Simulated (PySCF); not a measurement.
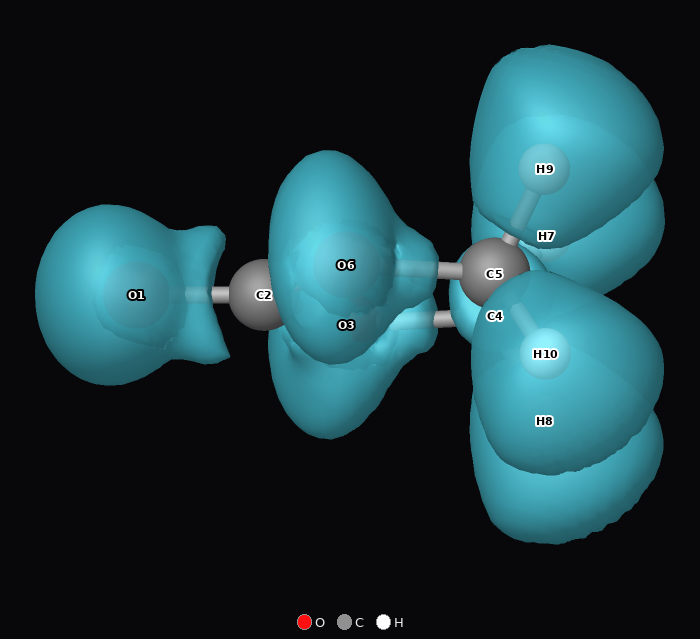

The picture shows: C₃H₄O₃ (ethylene carbonate). Isosurface of the ELF at 0.75 (cyan), seen from one side. Only the valence region is drawn (cores and ρ < 0.01 e/Å³ removed).

Geometry: PBE0-D3(BJ)/def2-TZVP.

All numbers below come from PySCF 2.14.0, PBE0/aug-cc-pVTZ, SCF density, gas phase.

Input file:

```
{"job": {"kind": "uv", "xc": "PBE0", "basis": "aug-cc-pVTZ", "ip": false, "dynamic": true}, "charge": 0, "multiplicity": 1}
O      2.525203     0.529492    -0.788821
C      1.417162     0.295442    -0.441755
O      0.892842    -0.940591    -0.329273
C     -0.457251    -0.877629     0.100297
C     -0.720925     0.622735     0.268280
O      0.506225     1.228854    -0.103845
H     -0.556122    -1.434600     1.032862
H     -1.090796    -1.336480    -0.660195
H     -0.953949     0.901986     1.296760
H     -1.509137     0.990981    -0.389880
```

Run with:

```sh
OMP_NUM_THREADS=1 python probes_run.py task.json out
```

Q: What do the ELF domains correspond to?

A: At this value the surface marks out one region between bonded C–C atoms (shared pairs), four regions around hydrogen nuclei and three regions on O in which the atom's valence shell and bonds are merged.

Values along some short contacts:
C–O (1.18 Å): the ELF peaks at about 0.85 between the atoms; a multiple bond. C–C (1.53 Å): the ELF peaks at about 0.95 between the atoms: a covalent bond.

Time and hardware: the TDDFT PBE0/aug-cc-pVTZ run behind this (10 atoms in its input) needed 72 s (wall time) on one thread of Arm Neoverse V2, with a peak memory of 1.2 GiB. The host was shared, so the time is rough.
